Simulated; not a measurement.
Single-point calculation of ThBr3

The run: single-point calculation of ThBr3 (4 atoms in the cell). Method and program: DFT, PBEsol, plane waves, PAW.

The structure was built on a prototype by a generator; it need not be a known phase.

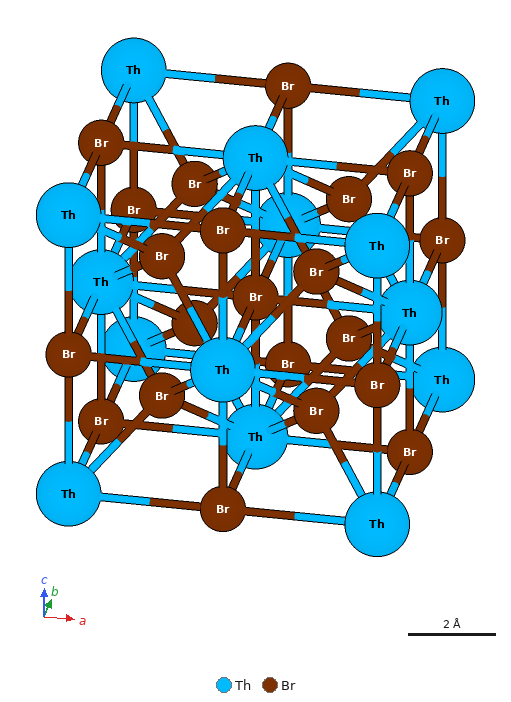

Fig. 1: The structure (ball-and-stick view of the cell 4 times as large as that of the calculation, set on its symmetry axes, seen at an oblique angle).

**Input file**
```yaml
crystal:
  lattice:
    - [0.0, 3.6277833749, 3.6277833749]
    - [3.6277833749, 0.0, 3.6277833749]
    - [3.6277833749, 3.6277833749, 0.0]
  atoms:
    - { symbol: Th, position: [0.0, 0.0, 0.0] }
    - { symbol: Br, position: [0.5, 0.5, 0.5] }
    - { symbol: Br, position: [0.25, 0.25, 0.25] }
    - { symbol: Br, position: [0.75, 0.75, 0.75] }
basis:
  ecutwfc: 420
  ecutrho_ratio: 4
kpoints:
  mp_grid: { grid: [8, 8, 8], kspacing: 0.3 }
hamiltonian:
  xc: pbesol
scf:
  occupations: { method: gaussian, width: 0.05 }
  max_iter: 80
output:
  forces: true
  stress: true
```

Run on 4 CPU threads, shared host.

Launch command:
```bash
dft run input.yaml --threads 4 --pin off --max-ram 4096MiB --backend cpu --events-out ev --progress --plain --runs-dir out
```

**The program's output**
```
Error: invalid value for `kpoints.mp_grid.kspacing`: mutually exclusive with `grid` — set one or the other
```

**Outcome**

| quantity | value |
| --- | --- |
| outcome | refused by the program |
| space group (tolerance 0.01 Å) | Fm-3m (225) |

**Diagnosis**

This input holds a deliberate fault: a mesh with a zero or a mesh and a spacing (`kpoints.mp_grid.kspacing`). The program refused the input: “invalid value for `kpoints.mp_grid.kspacing`: mutually exclusive with `grid` — set one or the other”

Timing: the run behind this (4 atoms in its input) lasted 0.1 s of wall time on 4 threads (processor not recorded). The program was a development build.
